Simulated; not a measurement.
# Geometry relaxation, with input and output: C₃H₃F₂N (part 1 of 2)

- system: C₃H₃F₂N
- method: RKS PBE0-D4/STO-3G

It belongs to a series of runs on one base structure; here: end point B relaxed. Figures and captions count atoms from 1; the log counts them from 0 in places.

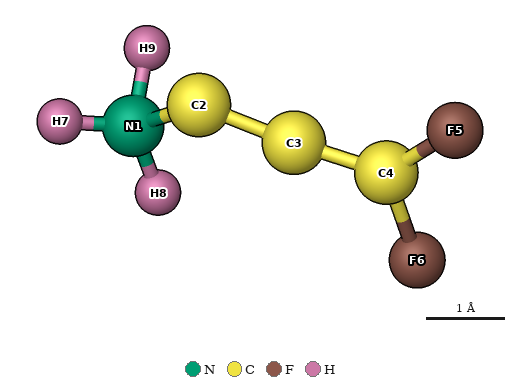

The starting structure (ball-and-stick view, seen at a tilt; atoms are numbered from 1 in the order of the input). Bond lengths as drawn: C–C 1.26 to 1.32 Å, C–F 1.30 to 1.42 Å, C–N 1.37 Å and H–N 0.96 to 1.04 Å.

### Input file
```yaml
crystal:
  periodic: [false, false, false]
  atoms:
    - { symbol: "N", position_ang: [-0.1077, -1.5047, 0.9154] }
    - { symbol: C, position_ang: [0.6348, -0.4799, 0.3899] }
    - { symbol: C, position_ang: [0.0943, 0.546, -0.236] }
    - { symbol: C, position_ang: [-0.2971, 1.5849, -0.8385] }
    - { symbol: F, position_ang: [0.3671, 2.6886, -0.9961] }
    - { symbol: F, position_ang: [-1.6117, 1.5264, -1.3638] }
    - { symbol: H, position_ang: [0.3354, -2.357, 1.006] }
    - { symbol: H, position_ang: [-1.0303, -1.5187, 0.4517] }
    - { symbol: H, position_ang: [0.18587, -1.07709, 1.81682] }
basis:
  gaussian: { orbitals: STO-3G }
hamiltonian:
  xc: pbe0
  dispersion: d4
relax:
  f_tol: 0.02
  max_steps: 50
```

Run on 1 thread of Arm Neoverse V1, 24 GiB of memory available, shared host.

Launched with:
```bash
dft run input.yaml --threads 1 --pin off --max-ram 2048MiB --backend cpu --events-out ev --progress --plain --runs-dir out
```

### What the program printed
```
The last accepted step is kept in [file] (removed where the run ends without a failure and the disk answers)
Engine: dft, aarch64-unknown-linux-gnu
Functional definition: PBE0
  parameter a = 0.25
  parameter kappa = 0.804
  parameter beta = 0.06672455060314922
  exchange = (1 - a)*pbe_x(kappa = kappa, mu = beta*pi^2/3) + a*exact_x
  correlation = pbe_c(beta = beta)
510 factors; integrals over basis functions are off by at most 1.1e-5 eV
mean field evaluation 1: about -9922.0245 eV, gradient 3.5e1 eV
mean field evaluation 2: about -9918.9284 eV, gradient 4.9e1 eV
mean field evaluation 4: about -9926.2589 eV, gradient 4.0e0 eV
mean field evaluation 8: about -9926.2835 eV, gradient 3.9e-1 eV
mean field -9926.28416389 eV, -364.7842147459 hartree, gradient 7.7e-5 eV, S^2 0.000000; 0 other end points of the search recorded, 0 dependent functions left out
the calculation of the forces begins
reference -9926.28417806 eV, -364.7842152668 hartree; 23, 23 occupied and 10, 10 virtual orbitals, 510 factors
relax step   1: F+E_penalty+E_count = -9926.40804152 eV  Δ(F+E_penalty+E_count) = +0.000e0 eV  max|allowed force component| = 8.698e0 eV/Å  Δτ_max = 0.0000 Å  (25 SCF iters, accepted)
these checks for a lower state are left out or cut short: starts, cluster_reference, orbital_swaps, neighbouring_geometries, increment
510 factors; integrals over basis functions are off by at most 1.2e-5 eV
mean field evaluation 16: about -9928.3372 eV, gradient 1.1e1 eV
mean field -9929.10895443 eV, -364.8880238837 hartree, gradient 2.2e-5 eV, S^2 0.000000; 0 other end points of the search recorded, 0 dependent functions left out
[... from here on the field's lines of each further geometry are left out, up to the last ...]
relax step   2: F+E_penalty+E_count = -9929.23143710 eV  Δ(F+E_penalty+E_count) = -2.823e0 eV  max|allowed force component| = 5.263e0 eV/Å  Δτ_max = 0.1944 Å  (34 SCF iters, accepted)
relax step   3: F+E_penalty+E_count = -9930.57159119 eV  Δ(F+E_penalty+E_count) = -1.340e0 eV  max|allowed force component| = 2.761e0 eV/Å  Δτ_max = 0.1948 Å  (35 SCF iters, accepted)
relax step   4: F+E_penalty+E_count = -9931.26716261 eV  Δ(F+E_penalty+E_count) = -6.956e-1 eV  max|allowed force component| = 1.091e0 eV/Å  Δτ_max = 0.1946 Å  (35 SCF iters, accepted)
relax step   5: F+E_penalty+E_count = -9931.48769863 eV  Δ(F+E_penalty+E_count) = -2.205e-1 eV  max|allowed force component| = 1.031e0 eV/Å  Δτ_max = 0.1947 Å  (34 SCF iters, accepted)
relax step   6: F+E_penalty+E_count = -9931.52913869 eV  Δ(F+E_penalty+E_count) = -4.144e-2 eV  max|allowed force component| = 5.792e-1 eV/Å  Δτ_max = 0.0950 Å  (28 SCF iters, accepted)
relax step   7: F+E_penalty+E_count = -9931.51150799 eV  Δ(F+E_penalty+E_count) = +1.763e-2 eV  max|allowed force component| = 7.043e-1 eV/Å  Δτ_max = 0.1056 Å  (28 SCF iters, rejected (line search))
relax step   8: F+E_penalty+E_count = -9931.54765509 eV  Δ(F+E_penalty+E_count) = -1.852e-2 eV  max|allowed force component| = 1.403e-1 eV/Å  Δτ_max = 0.0513 Å  (28 SCF iters, accepted)
relax step   9: F+E_penalty+E_count = -9931.54926908 eV  Δ(F+E_penalty+E_count) = -1.614e-3 eV  max|allowed force component| = 2.913e-1 eV/Å  Δτ_max = 0.0795 Å  (27 SCF iters, accepted)
relax step  10: F+E_penalty+E_count = -9931.52563501 eV  Δ(F+E_penalty+E_count) = +2.363e-2 eV  max|allowed force component| = 4.696e-1 eV/Å  Δτ_max = 0.0864 Å  (28 SCF iters, rejected (line search))
relax step  11: F+E_penalty+E_count = -9931.55630196 eV  Δ(F+E_penalty+E_count) = -7.033e-3 eV  max|allowed force component| = 6.911e-2 eV/Å  Δτ_max = 0.0432 Å  (29 SCF iters, accepted)
relax step  12: F+E_penalty+E_count = -9931.55751430 eV  Δ(F+E_penalty+E_count) = -1.212e-3 eV  max|allowed force component| = 9.579e-2 eV/Å  Δτ_max = 0.0694 Å  (29 SCF iters, accepted)
relax step  13: F+E_penalty+E_count = -9931.55862910 eV  Δ(F+E_penalty+E_count) = -1.115e-3 eV  max|allowed force component| = 1.036e-1 eV/Å  Δτ_max = 0.0201 Å  (29 SCF iters, accepted)
relax step  14: F+E_penalty+E_count = -9931.55988901 eV  Δ(F+E_penalty+E_count) = -1.260e-3 eV  max|allowed force component| = 1.534e-1 eV/Å  Δτ_max = 0.0458 Å  (28 SCF iters, accepted)
relax step  15: F+E_penalty+E_count = -9931.56454980 eV  Δ(F+E_penalty+E_count) = -4.661e-3 eV  max|allowed force component| = 1.885e-1 eV/Å  Δτ_max = 0.1501 Å  (27 SCF iters, accepted)
relax step  16: F+E_penalty+E_count = -9931.55832548 eV  Δ(F+E_penalty+E_count) = +6.224e-3 eV  max|allowed force component| = 2.988e-1 eV/Å  Δτ_max = 0.0774 Å  (29 SCF iters, rejected (line search))
relax step  17: F+E_penalty+E_count = -9931.56848045 eV  Δ(F+E_penalty+E_count) = -3.931e-3 eV  max|allowed force component| = 5.168e-2 eV/Å  Δτ_max = 0.0383 Å  (28 SCF iters, accepted)
relax step  18: F+E_penalty+E_count = -9931.57125118 eV  Δ(F+E_penalty+E_count) = -2.771e-3 eV  max|allowed force component| = 1.095e-1 eV/Å  Δτ_max = 0.0999 Å  (28 SCF iters, accepted)
relax step  19: F+E_penalty+E_count = -9931.57198362 eV  Δ(F+E_penalty+E_count) = -7.324e-4 eV  max|allowed force component| = 2.415e-1 eV/Å  Δτ_max = 0.0589 Å  (28 SCF iters, accepted)
relax step  20: F+E_penalty+E_count = -9931.57374558 eV  Δ(F+E_penalty+E_count) = -1.762e-3 eV  max|allowed force component| = 1.411e-1 eV/Å  Δτ_max = 0.0329 Å  (28 SCF iters, accepted)
relax step  21: F+E_penalty+E_count = -9931.57516366 eV  Δ(F+E_penalty+E_count) = -1.418e-3 eV  max|allowed force component| = 7.213e-2 eV/Å  Δτ_max = 0.0098 Å  (29 SCF iters, accepted)
relax step  22: F+E_penalty+E_count = -9931.57596465 eV  Δ(F+E_penalty+E_count) = -8.010e-4 eV  max|allowed force component| = 4.972e-2 eV/Å  Δτ_max = 0.0329 Å  (29 SCF iters, accepted)
relax step  23: F+E_penalty+E_count = -9931.57698935 eV  Δ(F+E_penalty+E_count) = -1.025e-3 eV  max|allowed force component| = 7.486e-2 eV/Å  Δτ_max = 0.0433 Å  (28 SCF iters, accepted)
relax step  24: F+E_penalty+E_count = -9931.57750695 eV  Δ(F+E_penalty+E_count) = -5.176e-4 eV  max|allowed force component| = 1.251e-1 eV/Å  Δτ_max = 0.0467 Å  (27 SCF iters, accepted)
relax step  25: F+E_penalty+E_count = -9931.57788730 eV  Δ(F+E_penalty+E_count) = -3.803e-4 eV  max|allowed force component| = 7.393e-2 eV/Å  Δτ_max = 0.0076 Å  (30 SCF iters, accepted)
relax step  26: F+E_penalty+E_count = -9931.57830127 eV  Δ(F+E_penalty+E_count) = -4.140e-4 eV  max|allowed force component| = 3.008e-2 eV/Å  Δτ_max = 0.0261 Å  (29 SCF iters, accepted)
relax step  27: F+E_penalty+E_count = -9931.57840070 eV  Δ(F+E_penalty+E_count) = -9.943e-5 eV  max|allowed force component| = 3.092e-2 eV/Å  Δτ_max = 0.0290 Å  (28 SCF iters, accepted)
relax step  28: F+E_penalty+E_count = -9931.57775047 eV  Δ(F+E_penalty+E_count) = +6.502e-4 eV  max|allowed force component| = 1.206e-1 eV/Å  Δτ_max = 0.0549 Å  (28 SCF iters, rejected (line search))
the calculation of the forces begins
reference -9931.45868202 eV, -364.9743747798 hartree; 23, 23 occupied and 10, 10 virtual orbitals, 510 factors
relax step  29: F+E_penalty+E_count = -9931.57850650 eV  Δ(F+E_penalty+E_count) = -1.058e-4 eV  max|allowed force component| = 7.439e-3 eV/Å  Δτ_max = 0.0106 Å  (30 SCF iters, accepted)
510 factors; integrals over basis functions are off by at most 1.5e-5 eV
mean field evaluation 224: about -9931.4583 eV, gradient 2.6e-1 eV
```

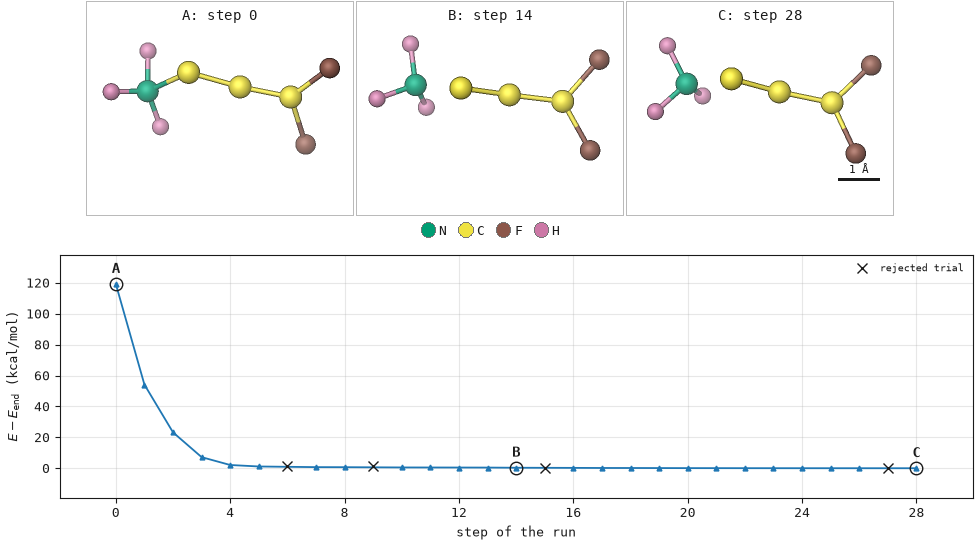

Frames of the relaxation (ball-and-stick view, seen at a tilt) above the curves, on which the letters mark them (the first geometry is step 0 here and step 1 in the log).

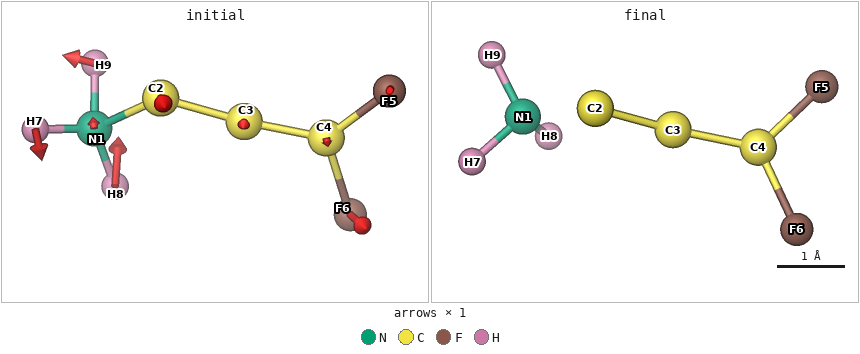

Before (left) and after (right) the relaxation, at one scale (ball-and-stick view, seen at a tilt). The red arrows give the displacements, at true length. The largest moves after the best rigid fit, 0.93 Å, are those of F6 and H8. Largest moves by element: H 0.93 Å, F 0.93 Å, C 0.53 Å, N 0.19 Å. Among the contacts that change: N1–C2 1.370 → 1.756 Å, N1–H7 0.965 → 1.052 Å, C4–F5 1.298 → 1.376 Å, C3–C4 1.263 → 1.325 Å. Among the angles that change: H8–N1–H9 130.3° → 107.1°, C3–C4–F6 115.5° → 125.4°, C2–C3–C4 173.7° → 164.5°. The energy falls by 119.2 kcal/mol in 28 geometry steps. Largest force component: 8.7 eV/Å at the start, 0.0074 eV/Å at the end. The line search rejected the trial steps at points 6, 9, 15, 27 (counted from 0) and went back. (Atoms are counted from 1 in the order of the input.)

```
mean field -9931.45866804 eV, -364.9743742659 hartree, gradient 1.3e-5 eV, S^2 0.000000; 1 other end points of the search recorded, 0 dependent functions left out
the calculation of the forces begins
reference -9931.45868202 eV, -364.9743747798 hartree; 23, 23 occupied and 10, 10 virtual orbitals, 510 factors
Total energy: -9931.57852049 eV, -364.9787787622 hartree
Atom 0 at    -0.031614    -1.448634     1.082928 Å, force    -0.002548     0.005793     0.005733 eV/Å
Atom 1 at     0.920941    -0.531340    -0.072650 Å, force    -0.000001    -0.003060    -0.006149 eV/Å
Atom 2 at     0.128593     0.465833    -0.408563 Å, force     0.002134    -0.000618    -0.004132 eV/Å
Atom 3 at    -0.391328     1.556677    -0.953084 Å, force     0.002886     0.004097     0.007439 eV/Å
Atom 4 at    -0.294362     2.828242    -0.437600 Å, force    -0.004469    -0.006101    -0.001475 eV/Å
Atom 5 at    -1.139322     1.592179    -2.106672 Å, force     0.001016     0.001220    -0.001882 eV/Å
Atom 6 at    -0.115600    -2.438884     0.737765 Å, force     0.000448     0.002678    -0.001651 eV/Å
Atom 7 at    -1.007911    -1.115660     1.314752 Å, force     0.002205    -0.002485     0.000809 eV/Å
Atom 8 at     0.501274    -1.499902     1.988544 Å, force    -0.001670    -0.001524     0.001309 eV/Å
Dipole moment:    -0.510219    -0.798073     0.846577 e Å
```

### Trajectory as extended XYZ (Å, eV, eV/Å), 29 frames, from step=1 to step=29
```
9
Properties=species:S:1:pos:R:3:forces:R:3 step=1 energy=-9926.40804
N    -0.1077   -1.5047    0.9154   -3.3124   2.9204   3.8254
C     0.6348   -0.4799    0.3899    5.1962   4.6928  -8.6980
C     0.0943    0.5460   -0.2360    2.2425  -6.5434   5.3745
C    -0.2971    1.5849   -0.8385   -4.2646  -0.0869  -1.8284
F     0.3671    2.6886   -0.9961    1.1204   5.0012  -0.0716
F    -1.6117    1.5264   -1.3638    0.9904   0.7102  -1.5614
H     0.3354   -2.3570    1.0060    2.2051  -5.3473  -0.8672
H    -1.0303   -1.5187    0.4517   -2.1823  -0.8429   0.6956
H     0.1859   -1.0771    1.8168   -1.9953  -0.5041   3.1311
9
Properties=species:S:1:pos:R:3:forces:R:3 step=2 energy=-9929.23144
N    -0.1099   -1.4846    0.9674   -0.0848  -0.0440   2.1827
C     0.7203   -0.5324    0.2235    3.0258   0.6895  -5.2634
C     0.1226    0.5145   -0.2391    0.0846  -0.2860   1.5522
C    -0.3280    1.6143   -0.8123   -1.6545  -1.3032  -0.6640
F     0.3208    2.7879   -0.9456   -0.2317   1.7130   0.3955
F    -1.5747    1.5307   -1.4775    1.3466   0.6330  -0.6104
H     0.3341   -2.4257    0.9917   -0.0672  -0.7977  -0.5019
H    -1.0848   -1.5227    0.5480   -0.4501  -0.1495   1.3371
H     0.1703   -1.0736    1.8893   -1.9687  -0.4551   1.5721
9
Properties=species:S:1:pos:R:3:forces:R:3 step=3 energy=-9930.57159
N    -0.0889   -1.4652    1.0048    0.2770  -1.1694   0.5536
C     0.7880   -0.5857    0.0487    1.1934  -0.1864  -2.7613
C     0.1464    0.5051   -0.2454   -0.4546   1.3582   0.1390
C    -0.3440    1.6155   -0.8077   -0.1551  -1.0817  -0.3363
F     0.2759    2.8411   -0.8971   -0.7252   0.1767   0.4772
F    -1.5431    1.5466   -1.5345    1.0756   0.5001  -0.1478
H     0.3243   -2.4449    0.9871   -0.3863   0.3889   0.0892
H    -1.0908   -1.5250    0.6298    0.4012   0.2168   1.2246
H     0.1028   -1.0790    1.9597   -1.2260  -0.2032   0.7619
9
Properties=species:S:1:pos:R:3:forces:R:3 step=4 energy=-9931.26716
N    -0.0562   -1.4714    1.0334    0.0141  -0.6871   0.1524
C     0.8109   -0.6424   -0.1361   -0.1825   0.4948  -1.0909
C     0.1626    0.5020   -0.2906    0.1053   0.2476  -0.1762
C    -0.3296    1.6071   -0.8533    0.3744   0.2117   0.0972
F     0.2049    2.8976   -0.7890   -0.7700  -0.9601   0.2037
F    -1.5009    1.5899   -1.5982    0.6115   0.3060  -0.0779
H     0.3134   -2.4657    1.0330   -0.1810   0.3923   0.2391
H    -1.0759   -1.5259    0.7370    0.3886   0.1269   0.5476
H     0.0414   -1.0827    2.0091   -0.3604  -0.1320   0.1050
9
Properties=species:S:1:pos:R:3:forces:R:3 step=5 energy=-9931.48770
N    -0.0359   -1.4898    1.0470   -0.2751  -0.0118   0.1324
C     0.7389   -0.6874   -0.2780   -0.1265   0.4983  -0.2340
C     0.1188    0.4827   -0.3554    0.3122  -0.4194   0.0460
C    -0.3316    1.6187   -0.8684   -0.1071   0.7454  -0.2760
F     0.1479    2.9081   -0.6254   -0.4993  -1.0309  -0.1098
F    -1.4058    1.6677   -1.7493    0.5203   0.2497   0.3340
H     0.3316   -2.4720    1.1127    0.0447  -0.0389   0.0317
H    -1.0730   -1.5659    0.8601    0.1534  -0.0061   0.1581
H     0.0798   -1.0535    2.0021   -0.0226   0.0138  -0.0824
9
Properties=species:S:1:pos:R:3:forces:R:3 step=6 energy=-9931.52914
N    -0.0452   -1.4908    1.0465   -0.1244  -0.0863   0.1456
C     0.7139   -0.7082   -0.3203    0.1075   0.1104  -0.0752
C     0.1089    0.4622   -0.3963    0.0733  -0.0892  -0.0543
C    -0.3146    1.6157   -0.8962   -0.3440   0.4276   0.0678
F     0.1139    2.8847   -0.5398   -0.1361  -0.5792  -0.1850
F    -1.3709    1.7189   -1.7858    0.3580   0.1198   0.1695
H     0.3553   -2.4602    1.1474   -0.0236   0.0864  -0.0055
H    -1.0870   -1.6068    0.9143    0.1245   0.0306   0.0717
H     0.0964   -1.0070    1.9756   -0.0351  -0.0202  -0.1346
9
Properties=species:S:1:pos:R:3:forces:R:3 step=7 energy=-9931.51151 accepted=F
N    -0.0480   -1.4548    1.0267    0.1938  -0.6262   0.1000
C     0.7418   -0.7421   -0.3734   -0.2867   0.0435   0.4794
C     0.0921    0.4035   -0.4111    0.1142   0.6038  -0.7043
C    -0.3432    1.5746   -0.8576    0.1079   0.1030  -0.0382
F     0.1125    2.8134   -0.4620   -0.0753  -0.1519   0.0101
F    -1.3496    1.7366   -1.7823   -0.0390   0.0347   0.0717
H     0.3633   -2.4100    1.1756   -0.0536  -0.1184   0.1257
H    -1.0858   -1.5870    0.9027    0.0251   0.0356  -0.0101
H     0.0874   -0.9257    1.9268    0.0138   0.0760  -0.0343
```

Run time: the PBE0-D4/STO-3G relaxation behind this (9 atoms in its input) took 57 s (wall time) on one thread of Arm Neoverse V1. The machine was shared, so the time is rough. The program was a development build.
